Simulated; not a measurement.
# CH3CuNPS: what the fields show

Input file:

```
crystal:
  periodic: [false, false, false]
  atoms:
    - {symbol: Cu, position_ang: [-0.000013, 0.003589, -0.160902]}
    - {symbol: P, position_ang: [-0.004699, -0.014594, 1.987470]}
    - {symbol: H, position_ang: [0.101443, 1.220511, 2.703247]}
    - {symbol: H, position_ang: [1.014883, -0.734889, 2.687969]}
    - {symbol: H, position_ang: [-1.135295, -0.548200, 2.684674]}
    - {symbol: N, position_ang: [0.003386, 0.017728, -1.963174]}
    - {symbol: C, position_ang: [0.007498, 0.023734, -3.167471]}
    - {symbol: S, position_ang: [0.012797, 0.032130, -4.771813]}
basis:
  gaussian: {orbitals: def2-TZVP, initial_orbitals: start.molden}
hamiltonian: {xc: pbe0, dispersion: d4}
scf: {omitted_lower_state_checks: [starts]}
output: {orbitals: {seedname: orbitals}}
```

Run with:

```sh
dft run in.yaml --threads 4 --pin off --events-out ev --progress --plain --max-ram 3916MiB
```

Geometry: PBE-D4/def2-SVP.

Level of theory: RKS PBE0-D4/def2-TZVP.

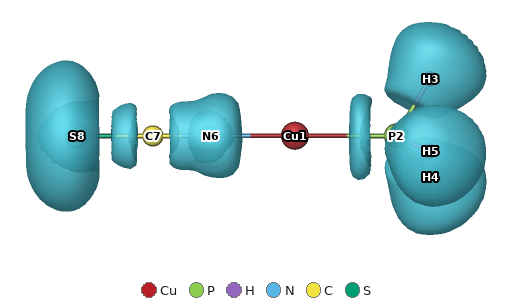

Figure 1. Isosurface of the electron localisation function at 0.75 (cyan), seen across its widest extent. Only the valence region is drawn (cores and ρ < 0.01 e/Å³ removed).

> Where are the electrons localised?

At this value the surface marks out one region between bonded C–S atoms (shared pairs), three regions around hydrogen nuclei, one lobe of the valence shell of P pointing towards Cu (polar bonds), one region on N in which the atom's valence shell and bonds are merged and one ring or bowl of non-bonding electrons around S. Profiles from the grid: C–N (1.20 Å): the ELF peaks at about 0.85 between the atoms; a short, multiple covalent bond. C–S (1.60 Å): the ELF peaks at about 0.90 between the atoms; a covalent bond.

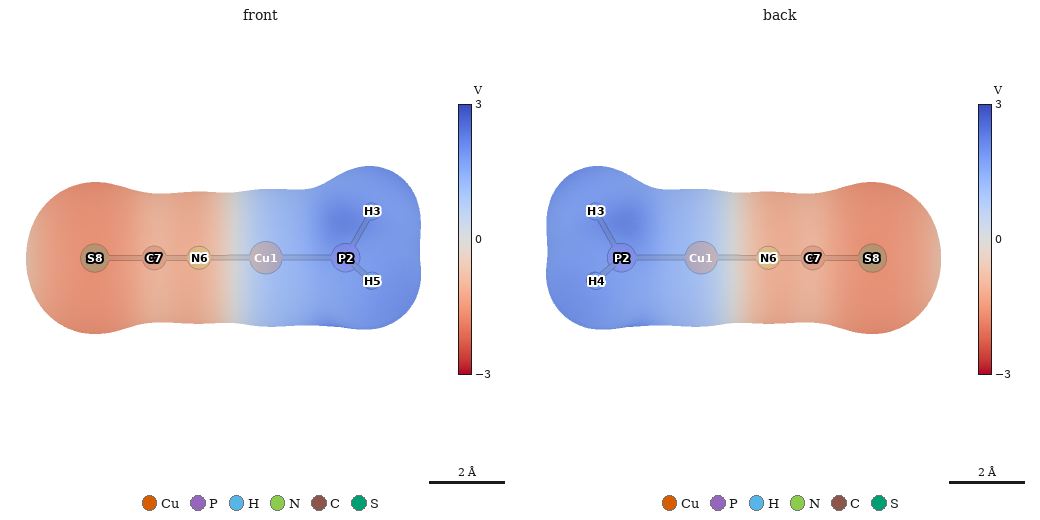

Figure 2. The molecular electrostatic potential painted on the density surface at 0.002 e/bohr³, seen from the front and from behind; the colour scale runs from red (negative) to blue (positive).

> Which sites attract a positive test charge, and which a negative one?

A positive charge is drawn to the negative regions and a negative charge to the positive ones. The most negative region (about −1.6 V) lies over S8, the most positive (about +2.2 V) over P2.

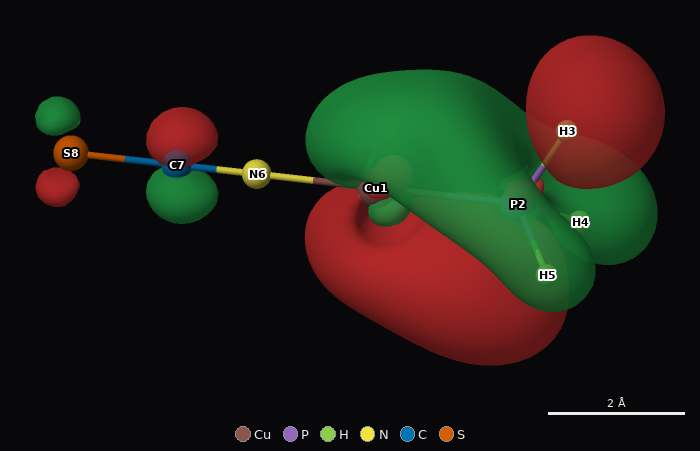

Figure 3. The LUMO at ±0.08 Å⁻³ᐟ² (green and red are the two phases), seen at a tilt.

> What is the character of this orbital?

It lies mainly on P2 (about 45 %), Cu1 (about 25 %), H3 (about 10 %), H4 (about 10 %) and H5 (about 10 %). Its energy is −1.35 eV.

The PBE0-D4/def2-TZVP single point behind this (8 atoms in its input) took 3.1 s (wall time) on 4 threads of Arm Neoverse V2. The host was shared, so the time is rough. The program was a development build.
